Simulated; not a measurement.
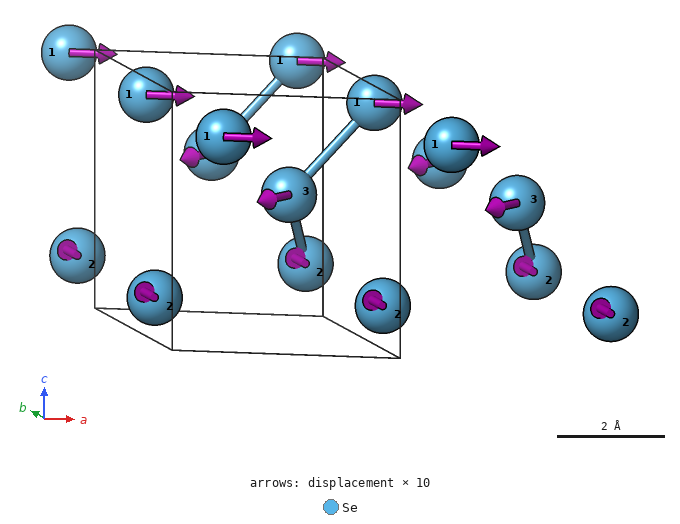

A relaxation of a crystal of Se (built on the trigonal type). The starting structure is drawn; purple arrows show the displacements (the part carried along by the change of the cell is left out), 10 times their true length.

The picture is a ball-and-stick view of the cell of the calculation, repeated 2 × 2 × 1 with one cell outlined, seen slightly off an axis.

The calculation used DFT PBEsol, scalar-relativistic, plane waves, PAW. Settings: plane-wave cutoff 600 eV; k-point mesh 12 × 12 × 8; occupations gaussian; smearing width 0.05 eV; no spin polarisation; cell and atoms relaxed; force threshold 0.01 eV/Å; at most 60 steps.

**What did the optimiser do to the structure, and how much energy did it gain?**

The energy falls by 23.7 meV per atom in 4 accepted moves (6 points after the start). The largest force component goes from 0.29 to 0.00019 eV/Å. The pressure goes from 0.16 to 0.01 GPa. The line search rejected the trial step at point 4 of the run. At 1 point the geometry stayed and the basis and grid were re-selected for the new cell (energy shift of less than 0.05 meV per atom at most each time). The largest moves relative to the cell, 0.094 Å, are those of Se1, Se2 and Se3. Se3 goes along [−1 −1 0]. The volume changes by −11.6 %, with a = b 4.366 → 4.037 Å (−7.5 %), c 4.954 → 5.122 Å (+3.4 %). Among the contacts that change: Se1–Se2 2.373 → 2.438 Å. The space group stays P3_121 (No. 152).

Cost: the PBEsol cell relaxation behind this (3 atoms in its input) took 1.9 min on 4 threads (processor not recorded). The program was a development build.
